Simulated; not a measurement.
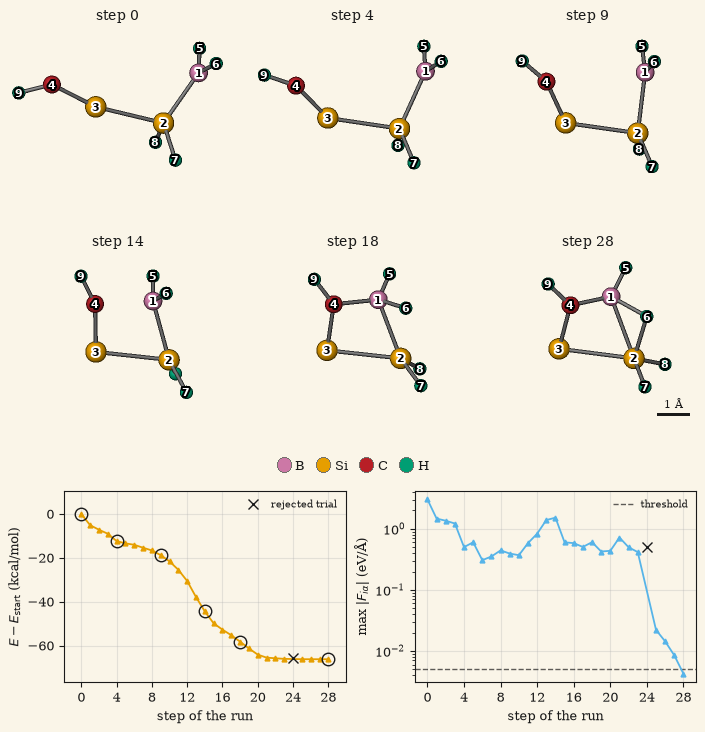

Frames of a relaxation of CH₅BSi₂, marked on the history of the run. Style: ball-and-stick. Shown at a tilt.

All numbers below come from an electronic-structure code, RKS PBE0-D4/def2-TZVP.

The input:
```yaml
crystal:
  periodic: [false, false, false]
  atoms:
    - {symbol: B, position_ang: [-0.853500, 0.917140, -1.551070]}
    - {symbol: Si, position_ang: [0.412410, -0.390250, -0.915100]}
    - {symbol: Si, position_ang: [0.381140, -0.439600, 1.382000]}
    - {symbol: C, position_ang: [0.192550, -0.085000, 3.035620]}
    - {symbol: H, position_ang: [-1.985080, 0.646480, -1.695210]}
    - {symbol: H, position_ang: [-0.551100, 2.043470, -1.673660]}
    - {symbol: H, position_ang: [1.853340, -0.185590, -1.242390]}
    - {symbol: H, position_ang: [0.172970, -1.824860, -1.252820]}
    - {symbol: H, position_ang: [0.377270, -0.681790, 3.912610]}
basis:
  gaussian: {orbitals: def2-TZVP}
hamiltonian: {xc: pbe0, dispersion: d4}
relax: {f_tol: 0.005, max_steps: 200}
```

Launched with:
```bash
dft run in.yaml --threads 2 --pin off --events-out ev --progress --plain --max-ram 4352MiB
```

What happens along the run?

H9 moves most after the best rigid fit: 2.18 Å. By element the largest moves are H 2.18 Å, B 1.83 Å, C 1.58 Å, Si 0.91 Å. Among the contacts that change: B1–C4 4.810 → 1.486 Å, B1–Si3 3.459 → 2.348 Å, Si2–H6 2.725 → 1.631 Å, B1–H6 1.173 → 1.378 Å. New bonds form, among them: B1–C4 (4.81 → 1.49 Å). Among the angles between lasting bonds that change: Si2–Si3–C4 165.6° → 84.2°, Si2–B1–H6 121.1° → 50.7°, B1–Si2–Si3 109.6° → 62.7°. After 27 accepted moves (28 points after the start) the energy has fallen by 66.2 kcal/mol. The largest force component goes from 3 to 0.0042 eV/Å. The line search rejected the trial step at point 24 of the run. From step 0 to 4: H9 moves most (0.69 Å), energy −12.3 kcal/mol. From step 4 to 9: H9 moves most (0.84 Å), energy −6.43 kcal/mol. From step 9 to 14: H9 moves most (0.97 Å), energy −25.6 kcal/mol. From step 14 to 18: H6 moves most (0.57 Å), energy −13.8 kcal/mol. From step 18 to 28: H6 moves most (0.62 Å), energy −8.00 kcal/mol.

```
step  E − E(0), kcal/mol  largest force component, eV/Å      note
   0                0.00                         3.0294          
   1               -5.11                         1.4733          
   2               -7.17                         1.3583          
   3               -9.00                         1.2233          
   4              -12.33                         0.5021          
   5              -13.38                         0.6032          
   6              -14.04                         0.3072          
   7              -15.38                         0.3531          
   8              -16.62                         0.4443          
   9              -18.77                         0.3938          
  10              -21.59                         0.3704          
  11              -25.45                         0.5846          
  12              -30.55                         0.8341          
  13              -37.85                         1.3938          
  14              -44.41                         1.5241          
  15              -49.83                         0.6016          
  16              -52.70                         0.5841          
  17              -55.25                         0.5056          
  18              -58.19                         0.6053          
  19              -61.29                         0.4258          
  20              -64.09                         0.4369          
  21              -65.46                         0.7213          
  22              -65.76                         0.4997          
  23              -66.01                         0.4165          
  24              -65.83                         0.5129  rejected
  25              -66.18                         0.0221          
  26              -66.19                         0.0144          
  27              -66.19                         0.0085          
  28              -66.19                         0.0042
```

Time and hardware: the PBE0-D4/def2-TZVP relaxation behind this (9 atoms in its input) needed 2 min on 2 threads of Arm Neoverse V2. The host was shared, so the time is rough. The program was a development build.
